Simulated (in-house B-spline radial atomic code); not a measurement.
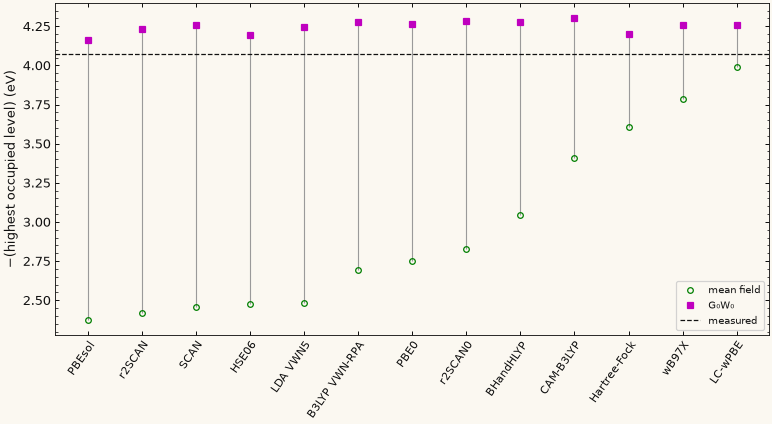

Binding energy of the highest level (7s↑) of an atom or ion with the configuration [Rn] 7s, on 13 mean-field starts and after G₀W₀. All-electron spherical atom, scalar X2C, no spin-orbit coupling, Breit or QED terms; computed with a B-spline radial code.

Q: Which atom or ion is it?

A: The Fr atom. The mean-field values spread from 2.37 eV (PBEsol) to 3.99 eV (LC-wPBE); after G₀W₀ they lie between 4.16 eV (PBEsol) and 4.30 eV (CAM-B3LYP), so the spread shrinks from 1.62 to 0.14 eV. The measured removal energy is 4.07 eV; the nearest G₀W₀ value is that on PBEsol (4.16 eV).

Timing: 10 timed runs behind this needed 14 to 20 s of wall time each (median 17 s), on one thread (processor not recorded).
